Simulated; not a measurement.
**How methods differ on CH2BCl (SMILES B[C]Cl)**

CH2BCl: 5 atoms, total charge 0, spin state triplet. As SMILES, `B[C]Cl`. Geometry: relaxed at GFN2-xTB.

```tsv
atom	x (Å)	y (Å)	z (Å)
B	0.4142	0.1394	-0.4725
C	-0.4874	0.2809	0.6847
Cl	-1.4706	-0.5831	1.6530
H	0.5757	-0.9156	-0.9698
H	0.9682	1.0784	-0.8954
```

Each level gives the energy change with the C2–Cl3 bond stretched from 1.628 to 2.035 Å (eV). The values are calculated.

```csv
level,kind,program,value (eV),less FCI/STO-3G,CPU time (all runs)
UPBE/STO-3G,GGA,unnamed code,0.33,+0.06,3.1 s
UB3LYP/STO-3G,global hybrid,unnamed code,0.35,+0.08,3.3 s
UBHLYP/STO-3G,global hybrid,unnamed code,0.54,+0.27,2.9 s
UPBE0/STO-3G,global hybrid,unnamed code,0.52,+0.25,3.2 s
U-wB97X/STO-3G,range-separated hybrid,unnamed code,0.58,+0.31,15 s
RPA@PBE/STO-3G,RPA,unnamed code,0.20,-0.07,3.6 s
UMP2/STO-3G,perturbation theory,unnamed code,0.49,+0.22,0.23 s
FCI/STO-3G,exact in the basis,unnamed code,0.27,0.00,100 s
```

FCI/STO-3G is exact within its basis and frozen core, so for wave-function methods in that basis the difference is their error; functionals converge differently with the basis, so for them it is only a difference. The first shape isn't each level's own minimum. The values span 0.20 to 0.58 eV. All rows use very small basis sets, so none should be taken for the real molecule's value. CPU times are rough (shared hosts).

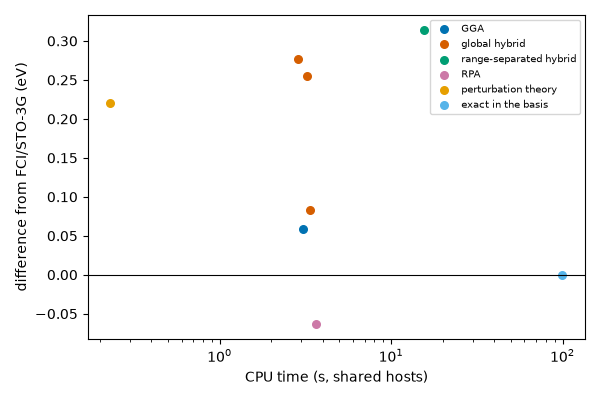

Difference from FCI/STO-3G against processor time, one point a level.

Hardware for the timed run behind this: one thread of Arm Neoverse V2. The machine was shared, and the program was a development build.
